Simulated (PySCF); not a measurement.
**C2H4Ge: polarizability calculation**

C2H4Ge, SMILES C#[C][GeH3], computed with BLYP/6-31G*, RKS (PySCF 2.14.0).

The geometry comes from this level: PBE0-D4/def2-TZVP.

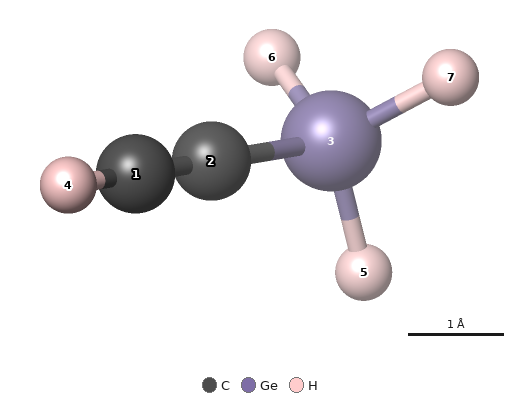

Fig. 1: The input geometry (ball-and-stick view, seen at a tilt; atoms are numbered from 1 in the order of the input). Sticks mark near contacts.

Input file (calc.py):
```python
import numpy
from pyscf import gto, dft
from pyscf.prop.polarizability import rks

mol = gto.Mole()
mol.atom = 'geometry.xyz'
mol.max_memory = 1860
mol.verbose = 3
mol.basis = '6-31g*'
mol.spin = 0
mol.build()

mf = dft.RKS(mol, xc='blyp')
mf.grids.level = 2
mf.conv_tol = 1e-10
mf.kernel()
if not mf.converged:
    mf = mf.newton().run(mf.mo_coeff, mf.mo_occ)

e_tot = mf.e_tot
print('Final energy', e_tot)
pol = rks.Polarizability(mf)
alpha = pol.polarizability()
print('isotropic polarizability %.4f bohr^3' % (numpy.trace(alpha) / 3))
alpha_w = pol.polarizability_with_freq(freq=0.0774)
```

File geometry.xyz:
```
7
C2H4Ge
C     -0.810400    -1.833500     0.129100
C     -0.318200    -0.736700     0.047700
Ge     0.458400     0.991600    -0.081000
H     -1.245800    -2.803700     0.201200
H      0.128400     1.576300    -1.459100
H     -0.127400     1.876400     1.025300
H      1.976100     0.861500     0.091000
```

Command:
```bash
OMP_NUM_THREADS=1 python calc.py
```

Log:
```
converged SCF energy = -2155.26054234502
Final energy -2155.2605423450195
isotropic polarizability 42.3307 bohr^3
```

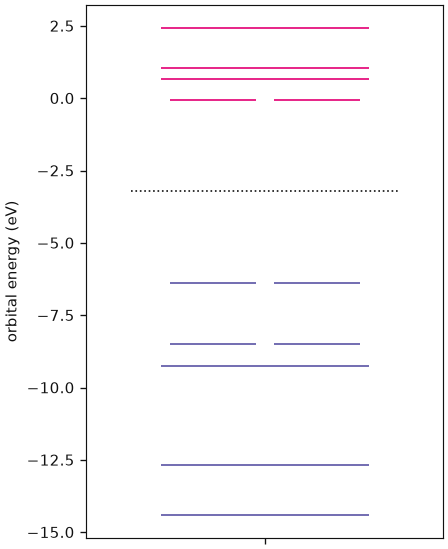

Fig. 2: Orbital energies near the frontier; the dotted line parts filled from empty levels, and levels within 0.02 eV of each other stand side by side. Highest filled −6.38 eV, lowest empty −0.06 eV, 6.32 eV apart.

Key numbers:

| quantity | value |
| --- | --- |
| outcome | converged |
| total energy | −2155.260542 hartree |
| basis functions | 68 |
| HOMO | −6.38 eV |
| LUMO | −0.06 eV |
| dipole moment | 0.04 D |
| hardware | 1 thread of Arm Neoverse V2, 24 GiB of memory available, shared host |
| wall time | 2.4 min |
| peak memory | 0.36 GiB |
